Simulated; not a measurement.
## NaGeCl3 (model cell, started as cubic perovskite with Ge in the octahedra): following an unstable mode

Wanted: the energy along a soft mode of NaGeCl3 (model cell, started as cubic perovskite with Ge in the octahedra) and the structure at the end.

Calculated with an electronic-structure code; DFT PBEsol, scalar-relativistic, plane waves, PAW; PAW set soft_1.

The structure was built from a prototype and need not be the compound's stable phase.

## (1) Set-up

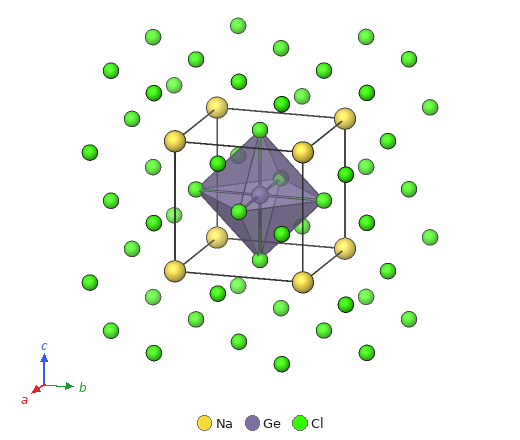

The cell as given, slightly off an axis (sodium yellow, germanium purple, chlorine green). Some periodic images of atoms are drawn too.

## (2) Response at finite wavevector

The cell comes from relaxations at this level that are not shown. Stability and thermal properties need the whole zone. Linear response on a 2×2×2 q mesh gives force constants as far as a supercell of that size would, and the tensors from the zone-centre run are typed in so that the long-range dipole term is interpolated apart.

Input file input.yaml:

```yaml
crystal:
  lattice:
    - [5.1274103071, 0.0, 0.0]
    - [0.0, 5.1274103071, 0.0]
    - [0.0, 0.0, 5.1274103071]
  atoms:
    - { symbol: Na, position: [0.0, 0.0, 0.0] }
    - { symbol: Ge, position: [0.5, 0.5, 0.5] }
    - { symbol: Cl, position: [0.5, 0.5, 0.0] }
    - { symbol: Cl, position: [0.5, 0.0, 0.5] }
    - { symbol: Cl, position: [0.0, 0.5, 0.5] }
kpoints:
  mp_grid: { grid: [12, 12, 12] }
hamiltonian:
  xc: pbesol
  pseudopotentials: { kind: paw, paw: { folder: soft_1 }, xc_functional: pbe }
scf:
  occupations: { method: fixed }
output:
  eigenvalues: true
phonons:
  method: dfpt
  qmesh: [2, 2, 2]
  temperatures: { t_max: 1000, t_step: 50 }
  qpath:
    path:
      - [[0.0, 0.0, 0.0], [0.0, 0.5, 0.0], [0.5, 0.5, 0.0], [0.0, 0.0, 0.0], [0.5, 0.5, 0.5], [0.0, 0.5, 0.0]]
      - [[0.5, 0.5, 0.5], [0.5, 0.5, 0.0]]
    npoints: 10
  non_analytic_term:
    high_frequency_dielectric_tensor: [[7.5307, 0.0, 0.0], [0.0, 7.5307, 0.0], [0.0, 0.0, 7.5307]]
    born_effective_charges:
      - { species: Na, tensor: [[1.3094, 0.0, 0.0], [0.0, 1.3094, 0.0], [0.0, 0.0, 1.3094]] }
      - { species: Ge, tensor: [[5.0496, 0.0, 0.0], [0.0, 5.0496, 0.0], [0.0, 0.0, 5.0496]] }
      - { species: Cl, tensor: [[-0.545, 0.0, 0.0], [0.0, -0.545, 0.0], [0.0, 0.0, -5.269]] }
      - { species: Cl, tensor: [[-0.545, 0.0, 0.0], [0.0, -5.269, 0.0], [0.0, 0.0, -0.545]] }
      - { species: Cl, tensor: [[-5.269, 0.0, 0.0], [0.0, -0.545, 0.0], [0.0, 0.0, -0.545]] }
    source: "zone-centre run at this cell"
```

Run with:

```console
dft run input.yaml --threads 8 --pin off --max-ram 16384MiB --backend cpu --events-out ev --progress --plain --runs-dir out
```

Numbers of over 12 decimals in the logs are rounded to 6 here.

The program printed:

```text
Engine: dft, aarch64-unknown-linux-gnu
Pseudopotentials: kind: paw
Pseudopotential: Na, paw, valence charge 9, recommended cutoff 420 eV (normal), soft_1/Na.paw
Pseudopotential: Ge, paw, valence charge 14, recommended cutoff 420 eV (normal), soft_1/Ge.paw
Pseudopotential: Cl, paw, valence charge 7, recommended cutoff 420 eV (normal), soft_1/Cl.paw
Functional definition: PBEsol
  exchange = pbesol_x
  correlation = pbesol_c
Crystal: 5 atoms, lattice volume = 134.801 Å³
Basis set: ecut = 420 eV, 2601 PW (Γ), exchange–correlation on 72×72×72 points (8 copies of the dense FFT grid, shifted against one another)
Bands: 27, of which v1, the nominal top of the filled ones, is band 22 counted from 1 (21 counted from 0)
Symmetry: 48 space group operations
k-points: 84 of 1728
Non-local potential: Na, projectors of the file, l = 0: 3, l = 1: 2, l = 2: 1
Non-local potential: Ge, projectors of the file, l = 0: 2, l = 1: 2, l = 2: 3, l = 3: 1
Non-local potential: Cl, projectors of the file, l = 0: 2, l = 1: 2, l = 2: 1
PAW form: soft (Blöchl's): semilocal exchange-correlation on the pseudo side does not see the compensation charge
PAW frozen core: Na, regenerated for the run's functional, and the local potential with it (the file was generated under x = pbe(κ = 0.804, μ = 0.219515), c = pbe(β = 0.066725))
PAW frozen core: Ge, regenerated for the run's functional, and the local potential with it (the file was generated under x = pbe(κ = 0.804, μ = 0.219515), c = pbe(β = 0.066725))
PAW frozen core: Cl, regenerated for the run's functional, and the local potential with it (the file was generated under x = pbe(κ = 0.804, μ = 0.219515), c = pbe(β = 0.066725))
PAW one-centre angular grid: Na, 110 points (default); XC on 64 Gauss nodes
PAW one-centre angular grid: Ge, 590 points (default); XC on 64 Gauss nodes
PAW one-centre angular grid: Cl, 110 points (default); XC on 64 Gauss nodes
Initial density: superposition of atomic densities (chi_scale 0.1, normalization cell, long waves kept (reshape's long-wave potential 0.02 eV rms))
Initial wavefunctions: pseudopotential atomic-orbital guess
Functional: x = pbesol(κ = 0.804, μ = 0.123457), c = pbesol(β = 0.046)
SCF iter   1: F=—  HF=-8918.521809 eV  |F-HF|=—  |Δ(HF+E_count)|=         —  Δρ=5.03e-2  dr2=2.94e0  ethr=3.10e-3  ⟨swp⟩=5.1  Hψ=9374  notcnv=0  defer=214
preconditioner: auto → Resta (q_TF=auto, 2.264 Å⁻¹)  ε∞=3.7  [insulator: Δε(μ)=0.000 eV  Ē_g=9.900 eV  n_scr=26 (ndim 8)  ℏωp=16.3 eV  f_vac=0.027  ε∞_Penn≈3.7]
SCF iter   2: F=—  HF=-8917.357568 eV  |F-HF|=—  |Δ(HF+E_count)|=    1.16e0  Δρ=1.79e-2  dr2=4.79e-1  ethr=3.10e-3  ⟨swp⟩=3.0  Hψ=5292  notcnv=0  defer=217
SCF iter   3: F=—  HF=-8917.171670 eV  |F-HF|=—  |Δ(HF+E_count)|=   1.86e-1  Δρ=6.01e-3  dr2=6.67e-2  ethr=1.09e-3  ⟨swp⟩=2.6  Hψ=4255  notcnv=0  defer=240
SCF iter   4: F=—  HF=-8917.159066 eV  |F-HF|=—  |Δ(HF+E_count)|=   1.26e-2  Δρ=2.19e-3  dr2=8.14e-3  ethr=1.51e-4  ⟨swp⟩=3.0  Hψ=4055  notcnv=0  defer=246
SCF iter   5: F=—  HF=-8917.158062 eV  |F-HF|=—  |Δ(HF+E_count)|=   1.00e-3  Δρ=7.78e-4  dr2=8.99e-4  ethr=1.85e-5  ⟨swp⟩=2.6  Hψ=4198  notcnv=0  defer=248
SCF iter   6: F=—  HF=-8917.158500 eV  |F-HF|=—  |Δ(HF+E_count)|=   4.38e-4  Δρ=1.29e-4  dr2=2.54e-5  ethr=2.04e-6  ⟨swp⟩=2.0  Hψ=3924  notcnv=0  defer=248
SCF iter   7: F=—  HF=-8917.158548 eV  |F-HF|=—  |Δ(HF+E_count)|=   4.79e-5  Δρ=5.59e-5  dr2=4.47e-6  ethr=5.77e-8  ⟨swp⟩=2.0  Hψ=3933  notcnv=0  defer=248
SCF iter   8: F=—  HF=-8917.158546 eV  |F-HF|=—  |Δ(HF+E_count)|=   2.35e-6  Δρ=1.19e-5  dr2=3.26e-7  ethr=1.01e-8  ⟨swp⟩=2.0  Hψ=4045  notcnv=0  defer=205
SCF iter   9: F=—  HF=-8917.158549 eV  |F-HF|=—  |Δ(HF+E_count)|=   3.06e-6  Δρ=3.44e-6  dr2=2.22e-8  ethr=7.41e-10  ⟨swp⟩=2.0  Hψ=4040  notcnv=0  defer=147
SCF iter  10: F=—  HF=-8917.158549 eV  |F-HF|=—  |Δ(HF+E_count)|=   4.12e-8  Δρ=5.99e-7  dr2=6.40e-10  ethr=5.05e-11  ⟨swp⟩=2.0  Hψ=3944  notcnv=0  defer=148
SCF iter  11: F=—  HF=-8917.158549 eV  |F-HF|=—  |Δ(HF+E_count)|=   2.37e-9  Δρ=2.15e-7  dr2=7.36e-11  ethr=1.46e-12  ⟨swp⟩=2.0  Hψ=3920  notcnv=0  defer=148
SCF iter  12: F=-8917.158549 eV  HF=-8917.158549 eV  |F-HF|=3.64e-12  |Δ(HF+E_count)|=  2.76e-10  Δρ=4.74e-8  dr2=5.21e-12  ethr=1.00e-12  ⟨swp⟩=15.4  Hψ=14758  notcnv=0
SCF 1 converged in 12 iterations: F = -8917.158549 eV  dr2 = 5.21e-12
  greatest PAW one-centre occupation: 0.999 electrons in one spin orbital (limit 2), on the Na atom at site 0 (counted from 0), in its partial waves of l = 0
NSCF: frozen V_eff on 84 k-points
NSCF: frozen V_eff on 343 k-points
DFPT response loops at q = (0, 0, 0) (fractional): preconditioner auto → none (the input reference at scf.mixing.eps_inf says where Resta's filter doesn't serve); β = 0.50; Broyden in place of MSR1
NSCF: frozen V_eff on 686 k-points
DFPT response loops at q = (0, 0, -0.5) (fractional): mixed as the last ones told, above
NSCF: frozen V_eff on 686 k-points
DFPT response loops at q = (0, -0.5, -0.5) (fractional): mixed as the last ones told, above
NSCF: frozen V_eff on 686 k-points
DFPT response loops at q = (-0.5, -0.5, -0.5) (fractional): mixed as the last ones told, above
SCF converged after 12 iterations
Free energy (F): -8917.158549 eV
Harris-Foulkes:  -8917.158549 eV  (|F-HF|=3.64e-12)
Internal energy: -8917.158549 eV  (E = F + TS)
E sigma→0 (E₀):  -8917.158549 eV
Fermi energy:    4.571986 eV
--- Per-component energies (eV) ---
  E_band       = -514.014513
  E_kinetic    = 660.773543
  E_local      = -5011.220536  (includes V_loc(G=0)·N_el)
  E_nonlocal   = 585.948506
  E_hartree    = 2046.687214
  E_xc         = -427.101896
  E_vxc        = -460.395837  (∫ρ·V_xc dr)
  E_paw        = -4171.552038  (= ΣΔE_a)
  E_vpaw       = -382.494929  (= ΣTr[D̂ρ^β])
  E_aug_tail   = 0.000331  (compensation charges beyond the density's cutoff)
  E_ewald      = -2601.901603
  E_core_change = 1.207928  (= ΣΔE_core)
  E_smearing   = -0.000000  (= −TS)
  E_closure    = -0.000000  (closes the sum)
  Σ components = -8917.158549   (vs F -8917.158549, Δ=0.00e0)
--- Band table (eV; the first three rows and the last of 84) ---
  k-point 0: bands = [... 18 lower, 0.6925, 0.7739, 0.7739, 0.7739, 5.4119, 9.4622, 9.4622, 9.4705, ... 1 higher]
  k-point 1: bands = [... 18 lower, 0.6807, 0.7632, 0.7632, 0.7768, 5.4892, 9.4169, 9.4478, 9.4478, ... 1 higher]
  k-point 2: bands = [... 18 lower, 0.6490, 0.7508, 0.7508, 0.8157, 5.7097, 9.0408, 9.2681, 9.4112, ... 1 higher]
  k-point 83: bands = [... 18 lower, 1.3479, 1.3479, 1.3479, 4.5720, 4.9197, 4.9197, 4.9197, 6.3794, ... 1 higher]
--- Phonons (Γ-DFPT): 4 representative perturbations + reference (Σ response iterations 12) ---
  ASR residual: 5.850e-5 → 0.000e0 eV/Å²; symmetrization residual: 5.549e-6 eV/Å²
  ASR residual per site (eV/Å²): 5.85e-5 1.68e-5 3.51e-5 3.51e-5 3.51e-5
  Γ frequencies (cm⁻¹): -89.48 -89.48 -89.48 0.00 0.00 0.00 15.84 15.84 15.84 34.58 34.58 34.58 103.34 103.34 103.34
--- Phonons (arbitrary-q DFPT): 4 irreducible q on the 2×2×2 mesh ---
  q = [0.0000, 0.0000, 0.0000] (star 1, of the zone-centre solve; hermiticity 1.78e-5, symmetrization 9.42e-12): -89.48 -89.48 -89.48 -0.00 -0.00 -0.00 15.84 15.84 15.84 34.58 34.58 34.58 103.34 103.34 103.34
  q = [0.0000, 0.0000, -0.5000] (star 3, 9 solved perturbations in 2646 linear systems a pass and spin channel, the states on 343 of 1728 k-point pairs; hermiticity 1.54e-6, symmetrization 2.08e-9): -82.21 -82.21 -20.44 -20.44 42.48 42.48 55.71 64.58 68.07 69.74 69.74 88.06 88.06 185.18 256.58
  q = [0.0000, -0.5000, -0.5000] (star 3, 9 solved perturbations in 2646 linear systems a pass and spin channel, the states on 343 of 1728 k-point pairs; hermiticity 1.73e-6, symmetrization 2.01e-8): -79.42 -79.42 -74.17 -71.02 51.64 57.92 57.92 72.31 73.83 73.83 118.62 186.09 186.09 231.52 262.15
  q = [-0.5000, -0.5000, -0.5000] (star 1, 4 solved perturbations in 931 linear systems a pass and spin channel, the states on 343 of 1728 k-point pairs; hermiticity 7.21e-7, symmetrization 4.06e-10): -83.49 -83.49 -83.49 -74.19 -74.19 -74.19 124.07 124.07 124.07 177.21 177.21 177.21 231.12 231.12 268.96
  sum rule: each row above includes the acoustic sum rule's correction from the zone centre's row sums; it moved no ω² by more than (0.83 cm⁻¹)²
  mesh force constants: q→R imaginary residual 8.03e-18; ASR residual 5.850e-5 → 0.000e0 eV/Å²; symmetrization residual 5.329e-15 eV/Å²
  interpolated dispersion: 63 rows × 15 modes
  density of states and harmonic sums: on the 12×12×12 q-mesh, interpolated from the force constants of a 2×2×2 supercell (with the dipole–dipole term of supplied tensors)
  largest difference from the sums on the solved wave vectors: F 1.01e-1 eV, S 1.12e-4 and C_V 5.68e-5 eV/K
  zero-point energy: 0.075838 eV/cell   skipped modes (ω ≤ 0): 386, of them read as no rigid motion or as one in doubt: 383 (4.624e0 modes/cell left out, lowest -89.48 cm⁻¹)   left out of the sums: 3.08e-1 of the cell's modes: C_V's classical limit lies that fraction below 3 k_B per atom; for a crystal, a wire or a layer, F and S can be off by more, and a phonons.interpolated_qmesh denser along its periods is the remedy for the sampling
```

Elapsed: 5 min, on 8 threads of Arm Neoverse V1, shared host; peak memory 3 GiB.

The column dr2 measures how far the density is from self-consistency, as an energy; F and HF (Harris–Foulkes) agree once it is small.

Numbers from this step:

- gap on the k-mesh: 0.3477 eV
- volume per atom: 26.96 Å³
- sum-rule residual before enforcement: 5.85e-5 eV/Å²
- lowest frequency on the path: -89.48 cm⁻¹
- point group: m-3m
- highest frequency on the path or at a solved wavevector: 269 cm⁻¹
- highest optical mode at the zone centre (no LO-TO term): 103.3 cm⁻¹
- lowest optical zone-centre mode: -89.48 cm⁻¹
- lowest mode on the q mesh (acoustic modes at Γ apart): -89.48 cm⁻¹

Frequencies (cm⁻¹) solved at each irreducible wavevector; negative means imaginary. Frequencies by wavevector, by row:

| q in reciprocal lattice units | star | mode 1 | mode 2 | mode 3 | mode 4 | mode 13 | mode 14 | mode 15 |
| --- | --- | --- | --- | --- | --- | --- | --- | --- |
| 0 0 0 | 1 | -89.5 | -89.5 | -89.5 | 0 | 103.3 | 103.3 | 103.3 |
| 0 0 -0.5 | 3 | -82.2 | -82.2 | -20.4 | -20.4 | 88.1 | 185.2 | 256.6 |
| 0 -0.5 -0.5 | 3 | -79.4 | -79.4 | -74.2 | -71 | 186.1 | 231.5 | 262.1 |
| -0.5 -0.5 -0.5 | 1 | -83.5 | -83.5 | -83.5 | -74.2 | 231.1 | 231.1 | 269 |

Interpolated from a 2×2×2 q mesh, with the LO-TO term (at Γ the limit along the path; where Γ stands inside the path, tables give the limit on arrival). The phonon branches at the labelled points (cm⁻¹):

| point | branch 1 | branch 2 | branch 3 | branch 4 | branch 12 | branch 13 | branch 14 | branch 15 |
| --- | --- | --- | --- | --- | --- | --- | --- | --- |
| Γ | -90 | -90 | -84 | 0 | 102 | 103 | 103 | 243 |
| X | -82 | -82 | -20 | -20 | 88 | 88 | 185 | 257 |
| M | -79 | -79 | -74 | -71 | 186 | 186 | 232 | 262 |
| Γ | -90 | -90 | -84 | 0 | 102 | 103 | 103 | 243 |
| R | -84 | -84 | -84 | -74 | 177 | 231 | 231 | 269 |
| X | -82 | -82 | -20 | -20 | 88 | 88 | 185 | 257 |
| jump to R | -84 | -84 | -84 | -74 | 177 | 231 | 231 | 269 |
| M | -79 | -79 | -74 | -71 | 186 | 186 | 232 | 262 |

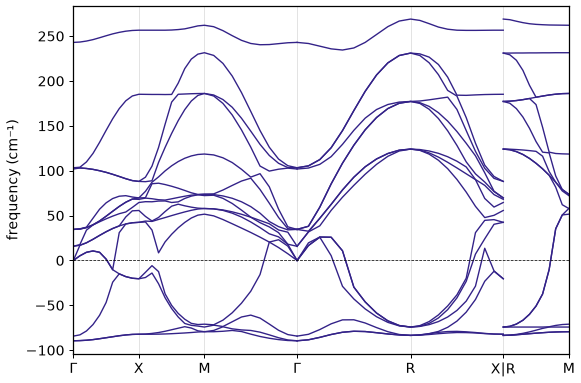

Phonon branches along the path.

Symmetry leaves 4 wavevectors to solve. The lowest mode among them, the acoustic zeros apart, lies at Γ and is imaginary, 89.5i cm⁻¹, so the energy falls along it.

## (3) The mode frozen in, largest atomic shift 0 Å

The mode followed lies at q = (-0.5, -0.5, -0.5) with frequency 83.5i cm⁻¹ and is 3-fold degenerate, one of the unstable modes though not the softest. At small amplitude the distorted cell has space group no. 139 by a symmetry search on the positions. The undistorted cell that holds it gives the zero of energy on the same k mesh.

System of this step: NaGeCl3 (model cell, started as cubic perovskite with Ge in the octahedra). Symmetry: Pm-3m, No. 221, cubic system. Conventional cell: a = 5.127 Å, b = 5.127 Å, c = 5.127 Å, α = 90.00°, β = 90.00°, γ = 90.00°. Na has 12 Cl at 3.63 Å nearest. Nearest to Ge lie 6 Cl at 2.56 Å. Nearest to Cl lie 2 Ge at 2.56 Å. Farther neighbours and most contacts between anions are not listed.

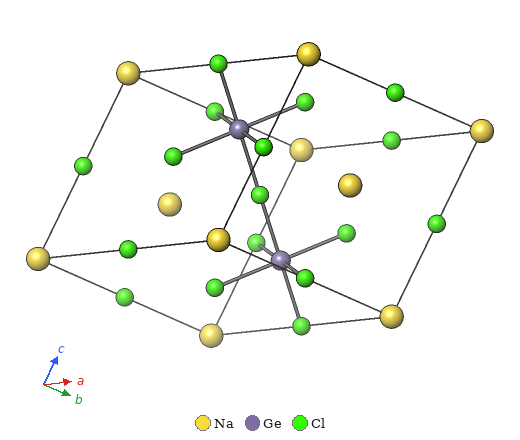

The cell of this step (sodium yellow, germanium purple, chlorine green). Some periodic images of atoms are drawn too.

Input file input.yaml:

```yaml
crystal:
  lattice:
    - [5.1274103071, 5.1274103071, 0.0]
    - [5.1274103071, 0.0, 5.1274103071]
    - [5.1274103071, 0.0, -5.1274103071]
  atoms:
    - { symbol: Na, position: [0.0, 0.5, 0.5] }
    - { symbol: Na, position: [0.0, 0.0, 1.0] }
    - { symbol: Ge, position: [0.5, 0.25, 0.75] }
    - { symbol: Ge, position: [0.5, 0.75, 0.25] }
    - { symbol: Cl, position: [0.5, 0.0, 1.0] }
    - { symbol: Cl, position: [0.5, 0.5, 0.5] }
    - { symbol: Cl, position: [0.0, 0.5, 0.0] }
    - { symbol: Cl, position: [0.0, 0.0, 0.5] }
    - { symbol: Cl, position: [0.5, 0.0, 0.5] }
    - { symbol: Cl, position: [0.5, 0.5, 0.0] }
kpoints:
  mp_grid: { grid: [10, 10, 10] }
hamiltonian:
  xc: pbesol
  pseudopotentials: { kind: paw, paw: { folder: soft_1 }, xc_functional: pbe }
scf:
  occupations: { method: gaussian, width: 0.02 }
output:
  forces: true
  stress: true
  eigenvalues: true
```

The program printed:

```text
[...]
Crystal: 10 atoms, lattice volume = 269.603 Å³
Basis set: ecut = 420 eV, 5209 PW (Γ), exchange–correlation on 100×100×100 points (8 copies of the dense FFT grid, shifted against one another)
Bands: 54, of which v1, the nominal top of the filled ones, is band 44 counted from 1 (43 counted from 0)
Symmetry: 96 space group operations
[...]
k-points: 47 of 1000
[...]
k-point 0: bands = [... 40 lower, 1.3477, 1.3477, 1.3477, 4.5719, 4.9196, 4.9196, 4.9196, 5.4118, ... 4 higher]
  k-point 1: bands = [... 40 lower, 1.3097, 1.3097, 1.3296, 4.0528, 5.0655, 5.0655, 5.4306, 5.4950, ... 4 higher]
  k-point 2: bands = [... 40 lower, 1.2249, 1.2249, 1.2778, 3.3923, 5.4606, 5.4606, 5.7293, 6.0655, ... 4 higher]
  k-point 46: bands = [... 40 lower, 0.9234, 1.1373, 2.2531, 2.5668, 5.7032, 5.8496, 7.0632, 7.3117, ... 4 higher]
[key lines of the parts left out:]
SCF converged after 9 iterations
Free energy (F): -17834.317419 eV
Fermi energy:    4.745142 eV
P = ⅓ Tr σ = -0.0024 GPa (-0.024 kbar)
```

Run time: 5.9 s. Hardware: 8 threads; peak memory 1.2 GiB; 45 s of CPU time.

Numbers from this step:

```
pressure                         : -0.002401 GPa
energy from the undistorted cell : 0 meV/atom
```

At this level the gap is 0.35 eV on the k-mesh of the self-consistent run, which can miss the band edges.

## (4) The mode frozen in, largest atomic shift 0.6 Å

The atoms are moved along the unstable eigenvector, the largest shift by 0.6 Å, with the cell fixed.

input.yaml, the sections that differ from step 3:

```yaml
crystal:
  lattice:
    - [5.1274103071, 5.1274103071, 0.0]
    - [5.1274103071, 0.0, 5.1274103071]
    - [5.1274103071, 0.0, -5.1274103071]
  atoms:
    - { symbol: Na, position: [-0.1170181367, 0.5585090683, 0.5585090683] }
    - { symbol: Na, position: [0.1170181367, -0.0585090683, 0.9414909317] }
    - { symbol: Ge, position: [0.5, 0.25, 0.75] }
    - { symbol: Ge, position: [0.5, 0.75, 0.25] }
    - { symbol: Cl, position: [0.5, -0.0109948767, 0.9890051233] }
    - { symbol: Cl, position: [0.5, 0.5109948767, 0.5109948767] }
    - { symbol: Cl, position: [0.0, 0.5, 0.0] }
    - { symbol: Cl, position: [0.0, 0.0, 0.5] }
    - { symbol: Cl, position: [0.5, -0.0109948767, 0.5109948767] }
    - { symbol: Cl, position: [0.5, 0.5109948767, -0.0109948767] }
# kpoints, hamiltonian, scf, output: as in step 3
```

The program printed:

```text
[...]
Crystal: 10 atoms, lattice volume = 269.603 Å³
Basis set: ecut = 420 eV, 5209 PW (Γ), exchange–correlation on 100×100×100 points (8 copies of the dense FFT grid, shifted against one another)
Bands: 54, of which v1, the nominal top of the filled ones, is band 44 counted from 1 (43 counted from 0)
Symmetry: 16 space group operations
[...]
k-points: 102 of 1000
[...]
k-point 0: bands = [... 40 lower, 1.1933, 1.2942, 1.2942, 4.3970, 4.8505, 4.8505, 4.8625, 5.6086, ... 4 higher]
  k-point 1: bands = [... 40 lower, 1.1618, 1.2572, 1.2708, 3.9300, 4.9950, 5.0011, 5.3160, 5.6897, ... 4 higher]
  k-point 2: bands = [... 40 lower, 1.0861, 1.1741, 1.2141, 3.2937, 5.3863, 5.3892, 5.9038, 5.9481, ... 4 higher]
  k-point 101: bands = [... 40 lower, 0.5846, 1.1850, 2.0247, 3.1358, 5.4537, 5.4537, 5.9440, 7.3784, ... 4 higher]
[key lines of the parts left out:]
SCF converged after 10 iterations
Free energy (F): -17834.498176 eV
Fermi energy:    4.623482 eV
P = ⅓ Tr σ = 0.3702 GPa (3.702 kbar)
```

Wall time 14 s (8 threads); peak memory 1.6 GiB; 1.8 min of CPU time.

This step gave:

| Quantity | Value |
| --- | --- |
| pressure | 0.3702 GPa |
| gap on the k-mesh | 0.4535 eV |
| energy from the undistorted cell | -18.08 meV/atom |

The energy, extrapolated to zero smearing, is -18.08 meV/atom against the undistorted cell.

The run ends at a pressure of 0.37 GPa, with forces up to 0.19 eV/Å.

## (5) Energy along the mode, all amplitudes (two of the runs are shown above)

An imaginary frequency means negative curvature, so the energy should fall and then rise again as anharmonic terms take over.

This step gave:

- depth at the lowest point sampled: 18.08 meV/atom
- largest atomic shift at that point: 0.6 Å

Energy from the parent against largest atomic shift:

| largest atomic shift (Å) | energy from the parent (meV/atom) |
| --- | --- |
| 0.000 | 0 |
| 0.040 | -0.104 |
| 0.080 | -0.416 |
| 0.140 | -1.26 |
| 0.220 | -3.07 |
| 0.320 | -6.26 |
| 0.450 | -11.5 |
| 0.600 | -18.1 |

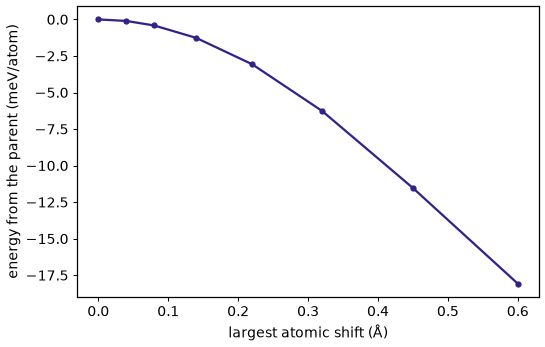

Energy from the parent, plotted against largest atomic shift.

Displacement at unit largest shift by atom:

| atom | x (Å) | y (Å) | z (Å) | size |
| --- | --- | --- | --- | --- |
| Na1 | 0.00 | -1.00 | 0.00 | 1.00 |
| Na2 | 0.00 | 1.00 | 0.00 | 1.00 |
| Ge3 | 0.00 | 0.00 | 0.00 | 0.00 |
| Ge4 | 0.00 | 0.00 | 0.00 | 0.00 |
| Cl5 | -0.19 | 0.00 | 0.00 | 0.19 |
| Cl6 | 0.19 | 0.00 | 0.00 | 0.19 |
| Cl7 | 0.00 | 0.00 | 0.00 | 0.00 |
| Cl8 | 0.00 | 0.00 | 0.00 | 0.00 |
| Cl9 | 0.00 | 0.00 | -0.19 | 0.19 |
| Cl10 | 0.00 | 0.00 | 0.19 | 0.19 |

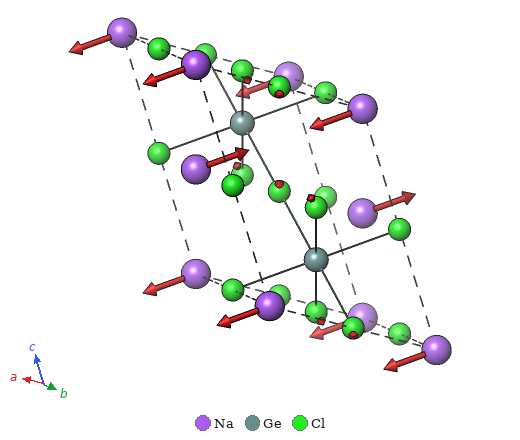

Displacement at unit largest shift as arrows, the longest 1 Å. Some periodic images of atoms are drawn too.

The lowest of the steps tried is the last one, at 0.6 Å, 18.1 meV/atom below the parent; the bottom of the well need not coincide with a step.

(Continued in part 2 of 2.)

[Logs are printed without paths, hosts, clocks, repeated set-up lines and the standing remarks that a program may print on its own settings, such as how far it seeks lower states.]

[Hosts, paths, dates, database ids (printed as entryN), source tags and the programs' standing remarks are cut or masked in the printed files.]
